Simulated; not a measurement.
# Calculations on CH$_{8}$AlP

### Relaxation

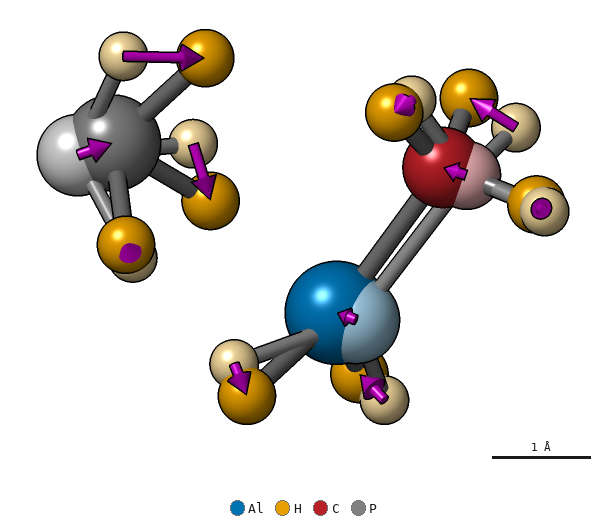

A relaxation of CH8AlP. The starting structure is drawn faded, the final one solid; purple arrows show the displacements, at their true length. The two geometries are superimposed by the best rigid fit.

Style: ball-and-stick. Shown at a tilt.

The run was meant to prepare an end point of a later path (reaction) calculation, from a guessed geometry; whether the relaxed structure still is that end point isn't judged here.

Level of theory: RKS LDA/6-31G*. Set-up: no spin polarisation; force threshold 0.03 eV/Å; at most 50 steps.

> Atoms of which element are displaced furthest, and by how much?

Hydrogen: up to 0.86 Å, against 0.38 Å for phosphorus.

> What did the optimiser do to the structure, and how much energy did it gain?

Over 14 accepted moves (15 points after the start) the energy falls by 0.171 eV. Largest force component: 0.43 eV/Å at the start, 0.0068 eV/Å at the end. The line search rejected the trial step at point 5 of the run, counted from 0. The atom that moves furthest after the best rigid fit is an H atom (0.86 Å). By element the largest moves are H 0.86 Å, P 0.38 Å, C 0.25 Å, Al 0.22 Å. Among the contacts that change: Al–P 3.471 → 3.023 Å, Al–H 2.381 → 2.263 Å, Al–H 1.575 → 1.614 Å, H–P 1.438 → 1.454 Å. Cost: 17 s on 2 threads of Intel(R) Xeon(R) Platinum 8259CL CPU @ 2.50GHz (Skylake/Cascade Lake), with other jobs on the host, peak memory 0.15 GiB.

### Relaxation

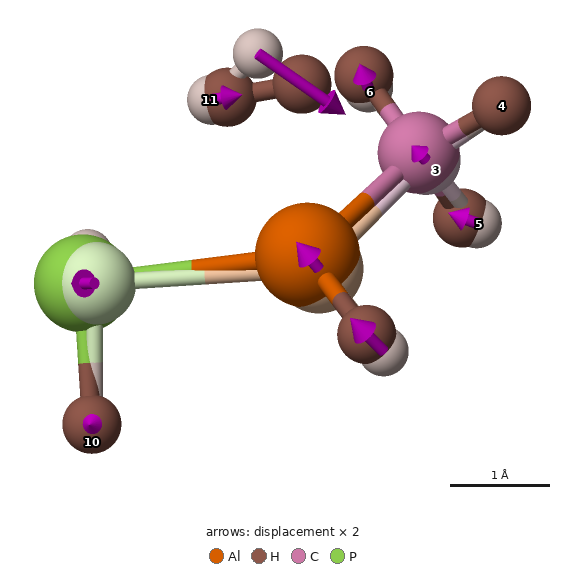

This is a relaxation of CH₈AlP. The starting structure is drawn faded, the final one solid; purple arrows show the displacements, magnified 2 times. The two geometries are superimposed by the best rigid fit.

A ball-and-stick model, seen from a free direction.

The run was meant to prepare an end point of a later path (reaction) calculation, from a guessed geometry; whether the relaxed structure still is that end point isn't judged here.

All numbers below come from RKS LDA/6-31G*.

Input
```yaml
crystal:
  periodic: [false, false, false]
  atoms:
    - { symbol: Al, position_ang: [0.174194, 0.861794, -0.311657] }
    - { symbol: H, position_ang: [-0.033274, -0.548339, 2.047558] }
    - { symbol: C, position_ang: [1.790049, -0.114867, -0.785104] }
    - { symbol: H, position_ang: [1.616697, -1.206486, -0.793199] }
    - { symbol: H, position_ang: [2.103188, 0.163746, -1.810325] }
    - { symbol: H, position_ang: [2.642358, 0.09945, -0.116305] }
    - { symbol: H, position_ang: [-1.265761, 0.411669, -0.867813] }
    - { symbol: P, position_ang: [0.145693, 2.651566, 1.120061] }
    - { symbol: H, position_ang: [1.497745, 3.067878, 0.854574] }
    - { symbol: H, position_ang: [-0.429931, 3.551185, 0.152024] }
    - { symbol: H, position_ang: [-0.040355, 0.171704, 1.967586] }
basis:
  gaussian: { orbitals: "6-31G*" }
hamiltonian:
  xc: lda
relax:
  f_tol: 0.03
  max_steps: 50
output:
  orbitals: {}
```

Launched with:
```bash
dft run input.yaml --threads 2 --pin off --max-ram 3072MiB --backend cpu --events-out ev --progress --plain --runs-dir out
```

### Which element moves most?

Hydrogen: up to 0.56 Å, against 0.22 Å for phosphorus.

### What did the optimiser do to the structure, and how much energy did it gain?

The largest move after the best rigid fit is that of H2, 0.56 Å. Largest moves by element: H 0.56 Å, P 0.22 Å, Al 0.20 Å, C 0.12 Å. Some distances before and after: Al1–H2 2.756 → 2.199 Å, Al1–H11 2.391 → 2.180 Å, H2–H11 0.725 → 0.778 Å, Al1–P8 2.292 → 2.340 Å. After 11 geometry steps the energy has fallen by 13.5 kJ/mol. Largest force component: 1.9 eV/Å at the start, 0.029 eV/Å at the end.

Limits of the set-up: the start holds two separate molecules, 2.4 Å apart at their closest, whose relative position is a soft coordinate and is computed without a dispersion correction.

### Path

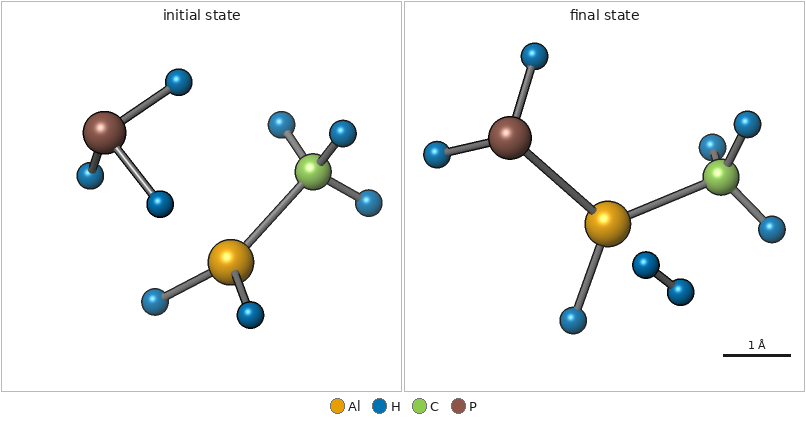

The two relaxed end points of a path for CH$_{8}$AlP. Style: ball-and-stick. Shown at a tilt.

Theory: RKS LDA/6-31G* in the program.

Run with 7 movable images; climbing image; force threshold 0.05 eV/Å; iteration limit 60.

Start:
```xyz
11

Al    0.0226    0.0321    0.0628
H    -0.2658   -0.7114    1.4660
C     1.8224    0.0565   -0.6896
H     2.0192   -0.8851   -1.2397
H     1.9658    0.8813   -1.4116
H     2.6026    0.1351    0.0900
H    -1.2570    0.4445   -0.8244
P     0.2199    2.7760    1.3168
H     1.5080    2.4769    0.7542
H    -0.4804    2.4716    0.0918
H     0.0432    1.4319    1.8411
```

End:
```xyz
11

Al    0.1859    0.8119   -0.1361
H    -0.0204   -0.7246    1.4240
C     1.8585   -0.0413   -0.6621
H     1.7479   -1.1345   -0.7917
H     2.1931    0.3628   -1.6384
H     2.6782    0.1417    0.0578
H    -1.2363    0.2972   -0.6770
P     0.1549    2.7491    1.1770
H     1.3820    3.2600    0.6234
H    -0.6756    3.4567    0.2384
H    -0.0675   -0.0696    1.8421
```

Predict the minimum-energy path and its barrier.

Answer. Forward barrier 50.9 kJ/mol, backward barrier 74.9 kJ/mol, with image 3 at the top; the reaction energy is −24.1 kJ/mol. Breaking: Al1–H2 (1.61 → 1.72 at the top → 2.20 Å), P8–H11 (1.45 → 1.77 at the top → 2.90 Å). Forming: Al1–P8 (3.02 → 2.61 at the top → 2.34 Å), H2–H11 (2.20 → 1.14 at the top → 0.78 Å). The band is converged. At the top, the vibrational analysis gives one imaginary mode (912i cm⁻¹), as a transition state must have.

Energies of the converged images:

```
image  path (Å)  E (kJ/mol)
    0      0.00         0.0
    1      0.42         1.6
    2      0.85        20.2
    3      1.27        50.9
    4      1.68        19.9
    5      2.08       -10.5
    6      2.49       -21.3
    7      2.89       -23.6
    8      3.30       -24.1
```

The geometry at the top of the path:

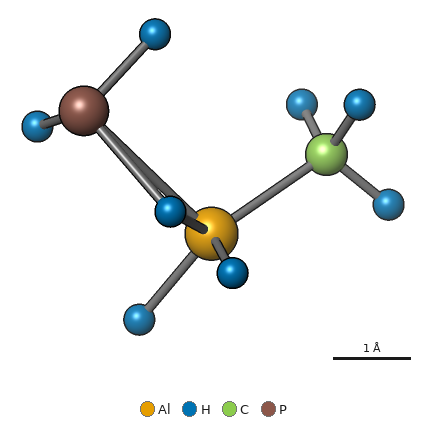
